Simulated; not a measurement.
**Geometry relaxation of Sr2C (part 1 of 2)**

The run: geometry relaxation of Sr2C (Fm-3m, 3 atoms in the cell). Method and program: DFT, PBEsol, plane waves, PAW, no spin polarisation.

The structure was built on a prototype by a generator. Figures and captions count atoms from 1; the log counts them from 0 in places.

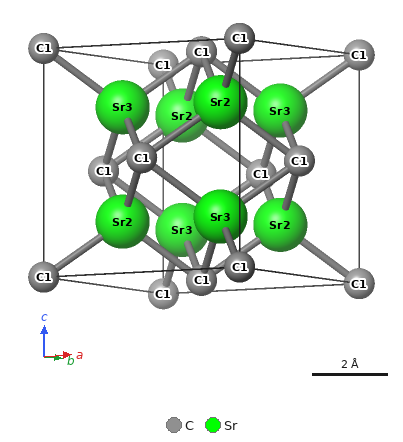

Fig. 1: The input geometry (ball-and-stick view of the cell 4 times as large as that of the calculation, set on its symmetry axes, seen at an oblique angle; atoms are numbered from 1 in the order of the input). Near neighbours in the crystal (not all of them lie inside the picture): C has 8 Sr at 2.67 Å; Sr has 4 C at 2.67 Å.

**The input**
```yaml
crystal:
  lattice:
    - [0.0, 3.0814800447, 3.0814800447]
    - [3.0814800447, 0.0, 3.0814800447]
    - [3.0814800447, 3.0814800447, 0.0]
  atoms:
    - { symbol: C, position: [0.0, 0.0, 0.0] }
    - { symbol: Sr, position: [0.25, 0.25, 0.25] }
    - { symbol: Sr, position: [0.75, 0.75, 0.75] }
kpoints:
  mp_grid: { grid: [6, 6, 6] }
hamiltonian:
  xc: pbesol
scf:
  occupations: { method: fermi_dirac, width: 0.03 }
relax:
  f_tol: 0.01
  cell: {}
  max_steps: 120
output:
  write_density: true
  write_potential: true
  elf: true
  volumetric_format: npy
```

Machine: 2 threads of Intel Xeon @ 2.50GHz (Skylake/Cascade Lake), 189 GiB of memory available, shared host.

Launched with:
```bash
dft run input.yaml --threads 2 --pin off --max-ram 2211MiB --backend cpu --events-out ev --progress --plain --runs-dir out
```

**Log**
```
Engine: dft, x86_64-unknown-linux-gnu
Pseudopotentials: kind: paw
Pseudopotential: C, paw, valence charge 4, recommended cutoff 420 eV (normal), C.paw
Pseudopotential: Sr, paw, valence charge 10, recommended cutoff 420 eV (normal), Sr.paw
Functional definition: PBEsol
  exchange = pbesol_x
  correlation = pbesol_c
Crystal: 3 atoms, lattice volume = 58.521 Å³
Basis set: ecut = 420 eV, 1139 PW (Γ), exchange–correlation on 60×60×60 points (8 copies of the dense FFT grid, shifted against one another)
Bands: 16, of which v1, the nominal top of the filled ones, is band 12 counted from 1 (11 counted from 0)
Symmetry: 48 space group operations
Space group: Fm-3m (ITA 225), of the structure as read, at distance tolerance 3.9e-5 Å
k-points: 16 of 216
Non-local potential: C, projectors of the file, l = 0: 2, l = 1: 2, l = 2: 1
Non-local potential: Sr, projectors of the file, l = 0: 3, l = 1: 2, l = 2: 2
PAW form: soft (Blöchl's): semilocal exchange-correlation on the pseudo side does not see the compensation charge
PAW frozen core: C, regenerated for the run's functional, and the local potential with it (the file was generated under x = pbe(κ = 0.804, μ = 0.2195149727645171), c = pbe(β = 0.06672455060314922))
PAW frozen core: Sr, regenerated for the run's functional, and the local potential with it (the file was generated under x = pbe(κ = 0.804, μ = 0.2195149727645171), c = pbe(β = 0.06672455060314922))
PAW one-centre angular grid: C, 110 points (default); XC on 64 Gauss nodes
PAW one-centre angular grid: Sr, 110 points (default); XC on 64 Gauss nodes
Initial density: superposition of atomic densities (neutral atoms: chi_scale 0, normalization atom), corrected by the library's trained network
Initial wavefunctions: pseudopotential atomic-orbital guess
Functional: x = pbesol(κ = 0.804, μ = 0.12345679012345678), c = pbesol(β = 0.046)
SCF iter   1: F=—  HF=-7228.935009 eV  |F-HF|=—  |Δ(HF+E_count)|=         —  Δρ=1.15e-2  dr2=1.43e-1  ethr=1.77e-3  ⟨swp⟩=8.8  Hψ=1754  notcnv=0
preconditioner: auto → none  [insulator: Δε(μ)=0.242 eV  Ē_g=14.025 eV  σ=0.030 eV  W_gap=0.59  n_scr=14 (ndim 8)  ℏωp=21.7 eV  f_vac=0.000  D(μ)=1.95/eV (n_scr^D=14)  ε∞_Penn≈3.4]
SCF iter   2: F=—  HF=-7228.914312 eV  |F-HF|=—  |Δ(HF+E_count)|=   2.07e-2  Δρ=2.80e-3  dr2=5.05e-3  ethr=5.95e-4  ⟨swp⟩=1.7  Hψ=398  notcnv=0
SCF iter   3: F=—  HF=-7228.913657 eV  |F-HF|=—  |Δ(HF+E_count)|=   6.55e-4  Δρ=9.48e-4  dr2=5.24e-4  ethr=2.10e-5  ⟨swp⟩=2.1  Hψ=305  notcnv=0
SCF iter   4: F=—  HF=-7228.913630 eV  |F-HF|=—  |Δ(HF+E_count)|=   2.70e-5  Δρ=1.03e-4  dr2=4.52e-6  ethr=2.18e-6  ⟨swp⟩=2.1  Hψ=325  notcnv=0
SCF iter   5: F=—  HF=-7228.913637 eV  |F-HF|=—  |Δ(HF+E_count)|=   7.21e-6  Δρ=2.20e-5  dr2=1.15e-7  ethr=1.88e-8  ⟨swp⟩=2.1  Hψ=414  notcnv=0
SCF iter   6: F=-7228.913637 eV  HF=-7228.913637 eV  |F-HF|=4.18e-11  |Δ(HF+E_count)|=   9.75e-9  Δρ=1.33e-6  dr2=6.00e-10  ethr=4.17e-10  ⟨swp⟩=8.9  Hψ=1693  notcnv=0
SCF 1 converged in 6 iterations: F = -7228.913637 eV  dr2 = 6.00e-10
  greatest PAW one-centre occupation: 0.987 electrons in one spin orbital (limit 2), on the Sr atom at site 2 (counted from 0), in its partial waves of l = 0
relax step   1: F+E_penalty+E_count = -7228.91363733 eV  Δ(F+E_penalty+E_count) = +0.000e0 eV  max|allowed force component| = 2.776e-17 eV/Å  Δτ_max = 0.0000 Å  P = +13.031 GPa  Ω = 58.521 Å³  (6 SCF iters, dr2 threshold 1.00e-7 eV, accepted)
Crystal: 3 atoms, lattice volume = 67.610 Å³
Basis set: ecut = 420 eV, 1363 PW (Γ), exchange–correlation on 60×60×60 points (8 copies of the dense FFT grid, shifted against one another)
Initial density: handed on by an earlier stage of this run
Initial wavefunctions: those handed on with the density
iter 1 solved again at ethr=1.83e-3 eV; its pass at ethr=3.10e-3 eV (dr2=4.39e-1 eV) is discarded
SCF iter   1: F=—  HF=-7229.402108 eV  |F-HF|=—  |Δ(HF+E_count)|=         —  Δρ=1.78e-2  dr2=4.43e-1  ethr=1.83e-3  ⟨swp⟩=1.0  Hψ=1885  notcnv=0
preconditioner: auto → none  [insulator: Δε(μ)=0.110 eV  Ē_g=13.913 eV  σ=0.030 eV  W_gap=0.72  n_scr=14 (ndim 8)  ℏωp=20.2 eV  f_vac=0.000  D(μ)=2.26/eV (n_scr^D=14)  ε∞_Penn≈3.1]
SCF iter   2: F=—  HF=-7229.334252 eV  |F-HF|=—  |Δ(HF+E_count)|=   6.79e-2  Δρ=2.22e-3  dr2=2.13e-3  ethr=1.83e-3  ⟨swp⟩=2.0  Hψ=353  notcnv=0
SCF iter   3: F=—  HF=-7229.334026 eV  |F-HF|=—  |Δ(HF+E_count)|=   2.26e-4  Δρ=9.30e-4  dr2=3.31e-4  ethr=8.88e-6  ⟨swp⟩=2.4  Hψ=413  notcnv=0
SCF iter   4: F=—  HF=-7229.334056 eV  |F-HF|=—  |Δ(HF+E_count)|=   2.97e-5  Δρ=1.23e-4  dr2=1.50e-5  ethr=1.38e-6  ⟨swp⟩=2.0  Hψ=321  notcnv=0
SCF iter   5: F=—  HF=-7229.334059 eV  |F-HF|=—  |Δ(HF+E_count)|=   3.68e-6  Δρ=2.90e-5  dr2=3.20e-7  ethr=6.23e-8  ⟨swp⟩=2.6  Hψ=435  notcnv=0
SCF iter   6: F=-7229.334059 eV  HF=-7229.334059 eV  |F-HF|=1.67e-8  |Δ(HF+E_count)|=   1.51e-7  Δρ=4.09e-6  dr2=2.41e-8  ethr=1.25e-9  ⟨swp⟩=9.4  Hψ=1776  notcnv=0
SCF 2 converged in 6 iterations: F = -7229.334059 eV  dr2 = 2.41e-8
relax step   2: F+E_penalty+E_count = -7229.33405946 eV  Δ(F+E_penalty+E_count) = -4.204e-1 eV  max|allowed force component| = 3.022e-16 eV/Å  Δτ_max = 0.0000 Å  P = +3.031 GPa  Ω = 67.610 Å³  energy of the carried Pulay correction = -4.797e-3 eV  (6 SCF iters, dr2 threshold 3.00e-7 eV, accepted)
Crystal: 3 atoms, lattice volume = 70.945 Å³
Basis set: ecut = 420 eV, 1411 PW (Γ), exchange–correlation on 60×60×60 points (8 copies of the dense FFT grid, shifted against one another)
iter 1 solved again at ethr=1.84e-4 eV; its pass at ethr=3.10e-3 eV (dr2=4.42e-2 eV) is discarded
SCF iter   1: F=—  HF=-7229.376542 eV  |F-HF|=—  |Δ(HF+E_count)|=         —  Δρ=5.35e-3  dr2=4.43e-2  ethr=1.84e-4  ⟨swp⟩=1.0  Hψ=1774  notcnv=0
preconditioner: auto → Kerker (q_TF=auto, 2.277 Å⁻¹)  [metal: Δε(μ)=0.049 eV  Ē_g=13.849 eV  σ=0.030 eV  W_gap=0.39  n_scr=14 (ndim 8)  ℏωp=19.7 eV  f_vac=0.000  D(μ)=0.74/eV (n_scr^D=0)]
SCF iter   2: F=—  HF=-7229.370077 eV  |F-HF|=—  |Δ(HF+E_count)|=   6.47e-3  Δρ=1.33e-3  dr2=1.14e-3  ethr=1.84e-4  ⟨swp⟩=2.0  Hψ=362  notcnv=0
preconditioner: auto → none  [insulator: Δε(μ)=0.130 eV  Ē_g=13.858 eV  σ=0.030 eV  W_gap=0.55  n_scr=14 (ndim 8)  ℏωp=19.7 eV  f_vac=0.000  D(μ)=0.65/eV (n_scr^D=0)  ε∞_Penn≈3.0]
SCF iter   3: F=—  HF=-7229.369911 eV  |F-HF|=—  |Δ(HF+E_count)|=   1.66e-4  Δρ=5.57e-4  dr2=1.99e-4  ethr=4.73e-6  ⟨swp⟩=2.0  Hψ=304  notcnv=0
SCF iter   4: F=—  HF=-7229.369909 eV  |F-HF|=—  |Δ(HF+E_count)|=   1.65e-6  Δρ=5.92e-5  dr2=1.69e-6  ethr=8.28e-7  ⟨swp⟩=2.0  Hψ=320  notcnv=0
iter 5 did not close the SCF: its close was put off for the readings that it lacked (scf_convergence_deferred on its scf_iter line)
SCF iter   5: F=-7229.369910 eV  HF=-7229.369910 eV  |F-HF|=6.55e-9  |Δ(HF+E_count)|=   1.11e-6  Δρ=1.25e-5  dr2=4.87e-8  ethr=7.06e-9  ⟨swp⟩=2.0  Hψ=418  notcnv=0
SCF iter   6: F=-7229.369910 eV  HF=-7229.369910 eV  |F-HF|=4.40e-10  |Δ(HF+E_count)|=   1.62e-8  Δρ=1.30e-6  dr2=7.97e-10  ethr=2.03e-10  ⟨swp⟩=6.4  Hψ=1660  notcnv=0
SCF 3 converged in 6 iterations: F = -7229.369910 eV  dr2 = 7.97e-10
relax step   3: F+E_penalty+E_count = -7229.36991028 eV  Δ(F+E_penalty+E_count) = -3.585e-2 eV  max|allowed force component| = 1.727e-16 eV/Å  Δτ_max = 0.0000 Å  P = +0.656 GPa  Ω = 70.945 Å³  energy of the carried Pulay correction = -6.389e-3 eV  (6 SCF iters, dr2 threshold 3.00e-7 eV, accepted)
Crystal: 3 atoms, lattice volume = 71.925 Å³
iter 1 solved again at ethr=1.50e-5 eV; its pass at ethr=3.10e-3 eV (dr2=3.60e-3 eV) is discarded
SCF iter   1: F=—  HF=-7229.372136 eV  |F-HF|=—  |Δ(HF+E_count)|=         —  Δρ=1.49e-3  dr2=3.55e-3  ethr=1.50e-5  ⟨swp⟩=2.8  Hψ=1715  notcnv=0
preconditioner: auto → Kerker (q_TF=auto, 2.272 Å⁻¹)  [metal: Δε(μ)=0.032 eV  Ē_g=13.837 eV  σ=0.030 eV  W_gap=0.26  n_scr=14 (ndim 8)  ℏωp=19.6 eV  f_vac=0.000  D(μ)=0.70/eV (n_scr^D=0)]
SCF iter   2: F=—  HF=-7229.371634 eV  |F-HF|=—  |Δ(HF+E_count)|=   5.02e-4  Δρ=3.97e-4  dr2=1.05e-4  ethr=1.48e-5  ⟨swp⟩=2.0  Hψ=311  notcnv=0
SCF iter   3: F=—  HF=-7229.371623 eV  |F-HF|=—  |Δ(HF+E_count)|=   1.08e-5  Δρ=2.12e-4  dr2=5.15e-5  ethr=4.38e-7  ⟨swp⟩=2.0  Hψ=320  notcnv=0
SCF iter   4: F=—  HF=-7229.371619 eV  |F-HF|=—  |Δ(HF+E_count)|=   4.23e-6  Δρ=9.92e-5  dr2=1.27e-5  ethr=2.14e-7  ⟨swp⟩=1.0  Hψ=256  notcnv=0
SCF iter   5: F=—  HF=-7229.371618 eV  |F-HF|=—  |Δ(HF+E_count)|=   1.42e-6  Δρ=2.43e-5  dr2=7.66e-7  ethr=5.31e-8  ⟨swp⟩=1.0  Hψ=256  notcnv=0
SCF iter   6: F=-7229.371617 eV  HF=-7229.371617 eV  |F-HF|=3.37e-9  |Δ(HF+E_count)|=   9.34e-8  Δρ=3.04e-6  dr2=1.49e-8  ethr=1.25e-9  ⟨swp⟩=9.1  Hψ=1715  notcnv=0
SCF 4 converged in 6 iterations: F = -7229.371617 eV  dr2 = 1.49e-8
relax step   4: F+E_penalty+E_count = -7229.37161741 eV  Δ(F+E_penalty+E_count) = -1.707e-3 eV  max|allowed force component| = 2.344e-16 eV/Å  Δτ_max = 0.0000 Å  P = +0.057 GPa  Ω = 71.925 Å³  energy of the carried Pulay correction = -6.842e-3 eV  (6 SCF iters, dr2 threshold 3.00e-7 eV, accepted)
Crystal: 3 atoms, lattice volume = 72.019 Å³
iter 1 solved again at ethr=1.35e-7 eV; its pass at ethr=3.10e-3 eV (dr2=3.24e-5 eV) is discarded
SCF iter   1: F=—  HF=-7229.371596 eV  |F-HF|=—  |Δ(HF+E_count)|=         —  Δρ=1.40e-4  dr2=3.19e-5  ethr=1.35e-7  ⟨swp⟩=2.6  Hψ=1687  notcnv=0
preconditioner: auto → Kerker (q_TF=auto, 2.272 Å⁻¹)  [metal: Δε(μ)=0.018 eV  Ē_g=13.837 eV  σ=0.030 eV  W_gap=0.15  n_scr=14 (ndim 8)  ℏωp=19.6 eV  f_vac=0.000  D(μ)=0.71/eV (n_scr^D=0)]
SCF iter   2: F=—  HF=-7229.371594 eV  |F-HF|=—  |Δ(HF+E_count)|=   1.64e-6  Δρ=3.86e-5  dr2=1.04e-6  ethr=1.33e-7  ⟨swp⟩=2.0  Hψ=312  notcnv=0
SCF iter   3: F=—  HF=-7229.371591 eV  |F-HF|=—  |Δ(HF+E_count)|=   2.91e-6  Δρ=2.09e-5  dr2=5.28e-7  ethr=4.33e-9  ⟨swp⟩=2.0  Hψ=318  notcnv=0
SCF iter   4: F=—  HF=-7229.371591 eV  |F-HF|=—  |Δ(HF+E_count)|=   4.28e-8  Δρ=1.01e-5  dr2=1.36e-7  ethr=2.20e-9  ⟨swp⟩=1.0  Hψ=256  notcnv=0
SCF iter   5: F=—  HF=-7229.371591 eV  |F-HF|=—  |Δ(HF+E_count)|=   1.52e-8  Δρ=2.48e-6  dr2=8.05e-9  ethr=5.66e-10  ⟨swp⟩=1.0  Hψ=256  notcnv=0
SCF iter   6: F=-7229.371591 eV  HF=-7229.371591 eV  |F-HF|=2.82e-11  |Δ(HF+E_count)|=  9.73e-10  Δρ=3.12e-7  dr2=1.46e-10  ethr=3.33e-11  ⟨swp⟩=7.9  Hψ=1474  notcnv=0
SCF 5 converged in 6 iterations: F = -7229.371591 eV  dr2 = 1.46e-10
relax step   5: F+E_penalty+E_count = -7229.37159133 eV  Δ(F+E_penalty+E_count) = +2.608e-5 eV  max|allowed force component| = 2.837e-16 eV/Å  Δτ_max = 0.0000 Å  P = +0.001 GPa  Ω = 72.019 Å³  energy of the carried Pulay correction = -6.885e-3 eV  (6 SCF iters, dr2 threshold 7.99e-9 eV, accepted)
Basis set: ecut = 420 eV, 1411 PW (Γ), exchange–correlation on 64×64×64 points (8 copies of the dense FFT grid, shifted against one another)
Initial wavefunctions: pseudopotential atomic-orbital guess (no wavefunctions were taken with the density)
iter 1 solved again at ethr=7.35e-7 eV; its pass at ethr=3.10e-3 eV (dr2=1.77e-4 eV) is discarded
SCF iter   1: F=—  HF=-7229.387525 eV  |F-HF|=—  |Δ(HF+E_count)|=         —  Δρ=7.00e-4  dr2=1.40e-4  ethr=7.35e-7  ⟨swp⟩=3.0  Hψ=2551  notcnv=0
preconditioner: auto → Kerker (q_TF=auto, 2.272 Å⁻¹)  [metal: Δε(μ)=0.013 eV  Ē_g=13.837 eV  σ=0.030 eV  W_gap=0.11  n_scr=14 (ndim 8)  ℏωp=19.6 eV  f_vac=0.000  D(μ)=0.71/eV (n_scr^D=0)]
SCF iter   2: F=—  HF=-7229.387574 eV  |F-HF|=—  |Δ(HF+E_count)|=   4.89e-5  Δρ=3.30e-4  dr2=1.77e-5  ethr=5.84e-7  ⟨swp⟩=2.0  Hψ=322  notcnv=0
SCF iter   3: F=—  HF=-7229.387596 eV  |F-HF|=—  |Δ(HF+E_count)|=   2.17e-5  Δρ=1.73e-4  dr2=3.15e-6  ethr=7.39e-8  ⟨swp⟩=2.0  Hψ=286  notcnv=0
SCF iter   4: F=—  HF=-7229.387606 eV  |F-HF|=—  |Δ(HF+E_count)|=   1.02e-5  Δρ=5.92e-5  dr2=3.82e-7  ethr=1.31e-8  ⟨swp⟩=2.0  Hψ=320  notcnv=0
SCF iter   5: F=—  HF=-7229.387609 eV  |F-HF|=—  |Δ(HF+E_count)|=   2.59e-6  Δρ=1.02e-5  dr2=1.08e-8  ethr=1.59e-9  ⟨swp⟩=2.0  Hψ=320  notcnv=0
SCF iter   6: F=—  HF=-7229.387609 eV  |F-HF|=—  |Δ(HF+E_count)|=   2.46e-8  Δρ=9.25e-7  dr2=1.02e-10  ethr=4.49e-11  ⟨swp⟩=2.0  Hψ=320  notcnv=0
SCF iter   7: F=-7229.387609 eV  HF=-7229.387609 eV  |F-HF|=2.73e-12  |Δ(HF+E_count)|=  1.98e-10  Δρ=5.81e-8  dr2=2.88e-12  ethr=1.00e-12  ⟨swp⟩=6.6  Hψ=1271  notcnv=0
SCF 6 converged in 7 iterations: F = -7229.387609 eV  dr2 = 2.88e-12
relax step   6: F+E_penalty+E_count = -7229.38760855 eV  Δ(F+E_penalty+E_count) = -1.602e-2 eV  max|allowed force component| = 3.269e-16 eV/Å  Δτ_max = 0.0000 Å  P = +0.240 GPa  Ω = 72.019 Å³  stress off target by 2.40e-1 GPa  SCF on the basis re-selected at this cell (its energy is not comparable with the rows above)  (7 SCF iters)
basis re-selected at this cell: Δ(F+E_penalty+E_count) = -1.602e-2 eV, ΔP = +0.238 GPa vs the last step (what re-selecting the basis moved, of the pressure what is left beyond the Pulay correction that the steps carried, after the strain that the cell walked since its last selection, with what the two solves' SCF thresholds leave and, on support functions, any second-order correction that the steps lacked; it is no measure of the basis error at this ecutwfc). The dense FFT grid was sized anew with the basis: this SCF ran on 32×32×32 points, the steps before it on 30×30×30, so part of this shift can come from that change (see relax.cell in the input reference). This SCF's stress stands 2.40e-1 GPa from its target on what of the cell is left free (relax.cell.stress_tol is 5.00e-2 GPa) and its largest allowed force component is 3.27e-16 eV/Å (relax.f_tol is 1.00e-2 eV/Å): not within both, so this SCF does not close the relaxation
Crystal: 3 atoms, lattice volume = 72.427 Å³
iter 1 solved again at ethr=2.44e-6 eV; its pass at ethr=3.10e-3 eV (dr2=5.85e-4 eV) is discarded
SCF iter   1: F=—  HF=-7229.387826 eV  |F-HF|=—  |Δ(HF+E_count)|=         —  Δρ=5.90e-4  dr2=5.71e-4  ethr=2.44e-6  ⟨swp⟩=2.0  Hψ=1662  notcnv=0
preconditioner: auto → Kerker (q_TF=auto, 2.270 Å⁻¹)  [metal: Δε(μ)=0.035 eV  Ē_g=13.831 eV  σ=0.030 eV  W_gap=0.29  n_scr=14 (ndim 8)  ℏωp=19.5 eV  f_vac=0.000  D(μ)=0.72/eV (n_scr^D=0)]
SCF iter   2: F=—  HF=-7229.387744 eV  |F-HF|=—  |Δ(HF+E_count)|=   8.23e-5  Δρ=1.63e-4  dr2=1.79e-5  ethr=2.38e-6  ⟨swp⟩=2.0  Hψ=310  notcnv=0
SCF iter   3: F=—  HF=-7229.387751 eV  |F-HF|=—  |Δ(HF+E_count)|=   7.60e-6  Δρ=8.58e-5  dr2=8.62e-6  ethr=7.46e-8  ⟨swp⟩=2.0  Hψ=320  notcnv=0
SCF iter   4: F=—  HF=-7229.387751 eV  |F-HF|=—  |Δ(HF+E_count)|=   7.20e-7  Δρ=3.82e-5  dr2=1.99e-6  ethr=3.59e-8  ⟨swp⟩=1.0  Hψ=256  notcnv=0
SCF iter   5: F=-7229.387750 eV  HF=-7229.387750 eV  |F-HF|=2.51e-8  |Δ(HF+E_count)|=   2.09e-7  Δρ=8.81e-6  dr2=1.08e-7  ethr=5.98e-10  ⟨swp⟩=8.2  Hψ=1788  notcnv=0
SCF 7 converged in 5 iterations: F = -7229.387750 eV  dr2 = 1.08e-7
relax step   7: F+E_penalty+E_count = -7229.38775028 eV  Δ(F+E_penalty+E_count) = -1.417e-4 eV  max|allowed force component| = 1.789e-16 eV/Å  Δτ_max = 0.0000 Å  P = +0.012 GPa  Ω = 72.427 Å³  energy of the carried Pulay correction = -1.767e-4 eV  (5 SCF iters, dr2 threshold 1.44e-7 eV, accepted)
iter 1 solved again at ethr=8.05e-8 eV; its pass at ethr=3.10e-3 eV (dr2=1.93e-5 eV) is discarded
SCF iter   1: F=—  HF=-7229.387932 eV  |F-HF|=—  |Δ(HF+E_count)|=         —  Δρ=1.44e-5  dr2=1.08e-7  ethr=8.05e-8  ⟨swp⟩=4.7  Hψ=2790  notcnv=0
preconditioner: auto → Kerker (q_TF=auto, 2.270 Å⁻¹)  [metal: Δε(μ)=0.028 eV  Ē_g=13.831 eV  σ=0.030 eV  W_gap=0.23  n_scr=14 (ndim 8)  ℏωp=19.5 eV  f_vac=0.000  D(μ)=0.73/eV (n_scr^D=0)]
SCF iter   2: F=—  HF=-7229.387932 eV  |F-HF|=—  |Δ(HF+E_count)|=   4.51e-7  Δρ=8.38e-6  dr2=6.56e-8  ethr=4.52e-10  ⟨swp⟩=2.2  Hψ=353  notcnv=0
SCF iter   3: F=—  HF=-7229.387932 eV  |F-HF|=—  |Δ(HF+E_count)|=   6.00e-9  Δρ=4.02e-6  dr2=1.80e-8  ethr=2.73e-10  ⟨swp⟩=1.9  Hψ=284  notcnv=0
SCF iter   4: F=—  HF=-7229.387932 eV  |F-HF|=—  |Δ(HF+E_count)|=   2.64e-9  Δρ=1.23e-6  dr2=1.38e-9  ethr=7.49e-11  ⟨swp⟩=2.0  Hψ=321  notcnv=0
SCF iter   5: F=-7229.387932 eV  HF=-7229.387932 eV  |F-HF|=9.09e-13  |Δ(HF+E_count)|=  2.18e-11  Δρ=1.59e-7  dr2=1.37e-11  ethr=1.00e-12  ⟨swp⟩=6.1  Hψ=1599  notcnv=0
SCF 8 converged in 5 iterations: F = -7229.387932 eV  dr2 = 1.37e-11
relax step   8: F+E_penalty+E_count = -7229.38793154 eV  Δ(F+E_penalty+E_count) = -1.813e-4 eV  max|allowed force component| = 1.357e-16 eV/Å  Δτ_max = 0.0000 Å  P = +0.013 GPa  Ω = 72.427 Å³  stress off target by 1.29e-2 GPa  SCF on the basis re-selected at this cell (its energy is not comparable with the rows above)  (5 SCF iters)
```

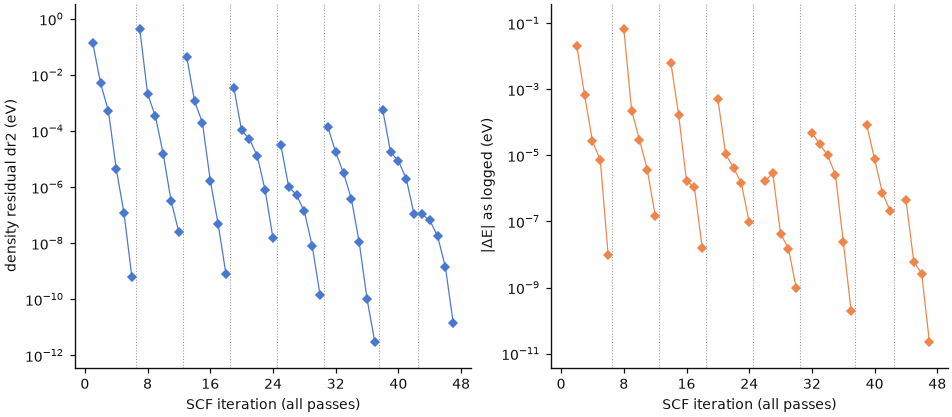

Fig. 2: Convergence of the self-consistent field: density residual dr2 and size of the energy change against the SCF iteration. The dotted lines part the SCF passes of the relaxation: geometry steps, rejected trials and re-solves on a re-selected basis. The 8 passes take 5 to 7 iterations each, 47 in all.

Timing: the PBEsol relaxation behind this (3 atoms in its input) took 10 s on 2 threads of Intel Xeon at 2.5 GHz (Skylake/Cascade Lake). The machine was shared with other jobs. The program was a development build.
